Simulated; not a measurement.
# CS2Si (SMILES S=C=[Si]=S): what the fields show

| atom | x (Å) | y (Å) | z (Å) |
| --- | --- | --- | --- |
| S | 1.7647 | -0.4960 | 1.5786 |
| C | 0.5863 | -0.3540 | 0.5860 |
| Si | -0.4094 | 0.8367 | -0.6032 |
| S | -1.9416 | 0.0133 | -1.5615 |

Method: RKS B3LYP-D4/def2-SVP.

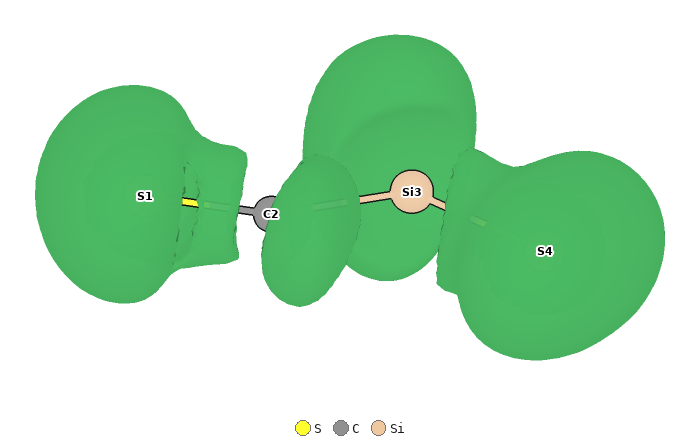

Figure 1. Isosurface of the ELF at 0.75 (green), seen at an oblique angle. Core shells and regions of very low density are left out.

Q: What do the ELF domains correspond to?

A: At this value the surface marks out one region on C in which the atom's valence shell and bonds are merged, two regions on S in which the atom's valence shell and bonds are merged and one lobe on Si, pointing away from the bonds (lone pairs). Along the contacts the grid gives the following. C–S (1.55 Å): the ELF peaks at about 0.90 between the atoms (a covalent bond). C–Si (1.96 Å): the ELF peaks at about 0.95 between the atoms (a covalent bond).

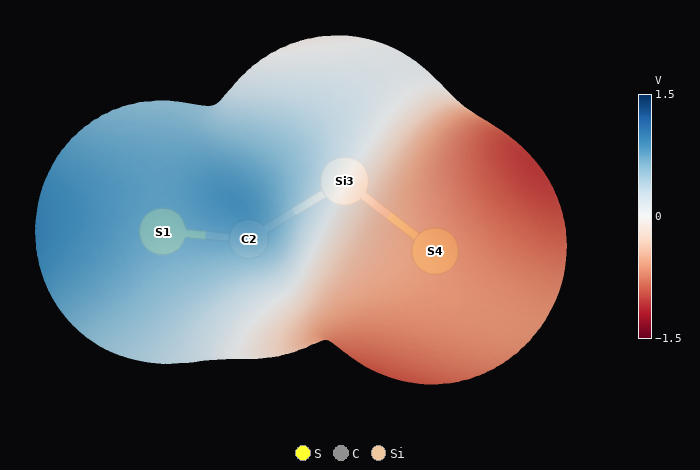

Figure 2. The molecular electrostatic potential painted on the density surface at 0.001 e/bohr³, seen at a tilt; the colour scale runs from red (negative) to blue (positive).

Q: Where is the surface potential most negative and most positive?

A: The most negative region (about −1.0 V, or −23 kcal/mol for a unit charge) lies over S4, the most positive (about +1.0 V, or +23 kcal/mol for a unit charge) over S1.

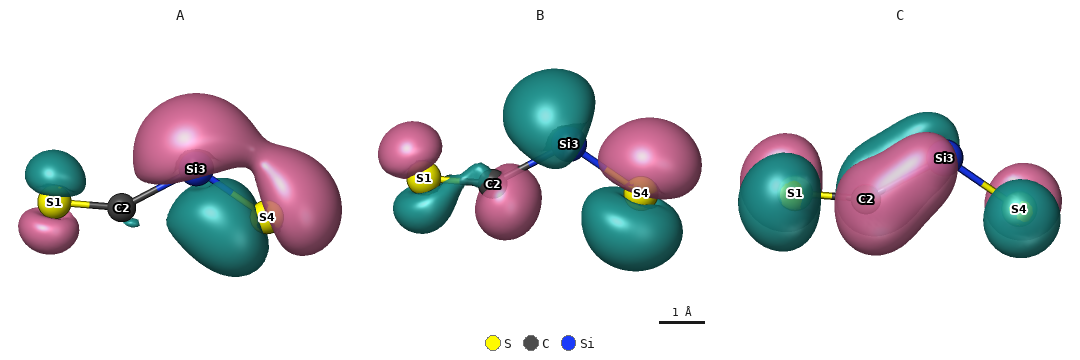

Figure 3. Three frontier orbitals at ±0.1 Å⁻³ᐟ² (teal and pink are the two phases), in no order.

Q: Which picture is the HOMO−1, the HOMO and the LUMO?

A: A is the HOMO−1 (−7.33 eV). It lies mainly on S4 (about 50 %), Si3 (about 35 %) and S1 (about 10 %); it is symmetric in the molecular plane (an in-plane orbital: σ, lone-pair or in-plane π type). B is the HOMO (−6.02 eV). By Hirshfeld shares it lies mainly on S4 (about 50 %), Si3 (about 25 %), C2 (about 15 %) and S1 (about 10 %); it is symmetric in the molecular plane (an in-plane orbital: σ, lone-pair or in-plane π type). C is the LUMO (−4.00 eV). By Hirshfeld shares it lies mainly on C2 (about 35 %), S1 (about 35 %), Si3 (about 15 %) and S4 (about 15 %); it changes sign across the molecular plane (π type); π-bonding across C2–Si3; π-antibonding (a node) across S1–C2 and Si3–S4.

Q: What is the HOMO–LUMO gap?

A: 2.02 eV between the orbital energies.

Timing: the B3LYP-D4/def2-SVP relaxation behind this (4 atoms in its input) took 12 s of wall time on one thread of Arm Neoverse V1, with a peak memory of 0.12 GiB. Launch command: `dft run input.yaml --threads 1 --pin off --max-ram 2048MiB --backend cpu --events-out ev --progress --plain --runs-dir out`. The host was shared, and the program was a development build.
